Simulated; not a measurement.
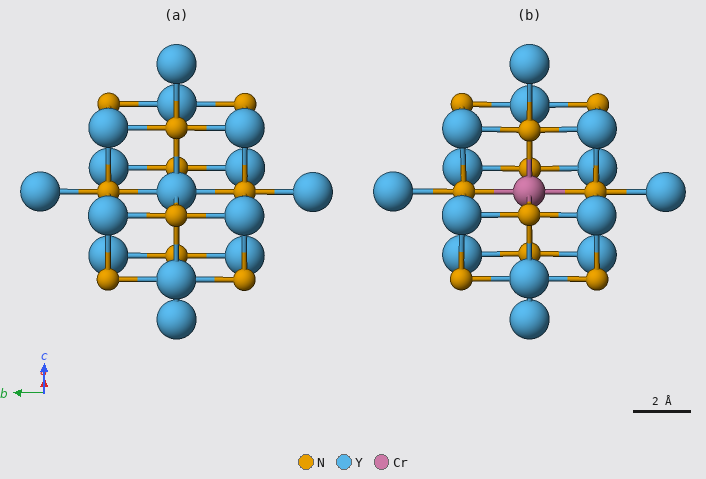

Left: perfect YN. Right: the same region with one point defect, after relaxing the atoms in a supercell of 64 sites. A ball-and-stick model of the atoms within 5.4 Å of one point, in a slice 5.0 Å thick across the line of sight, seen from a free direction.

Level of theory: DFT, PBEsol, PAW, plane waves. Settings: plane-wave cutoff 420 eV; k-point mesh 1 × 1 × 1; mesh shifted by (0.25, 0.25, 0.25); collinear spin. Fermi-Dirac smearing of 0.01 eV. The axes drawn are those of the host's conventional cell.

Question: What kind of defect was made?

Answer: A yttrium atom is replaced by chromium.

The charge state of the cell is 0.

Question: How does the lattice respond?

Answer: In the host the Y atom has 6 N at 2.43 Å; the Cr atom ends with 6 N at 2.32 to 2.37 Å. Of the host's atoms, a nitrogen atom moves furthest from its site, by 0.10 Å. The cell's net moment is 3.00 μB.

Run time: the PBEsol relaxation behind this (64 atoms in its input) took 8.5 s (wall time) on one NVIDIA GB300 GPU, with 8 threads of Arm Neoverse V2. The machine was shared with other jobs. The program was a development build.
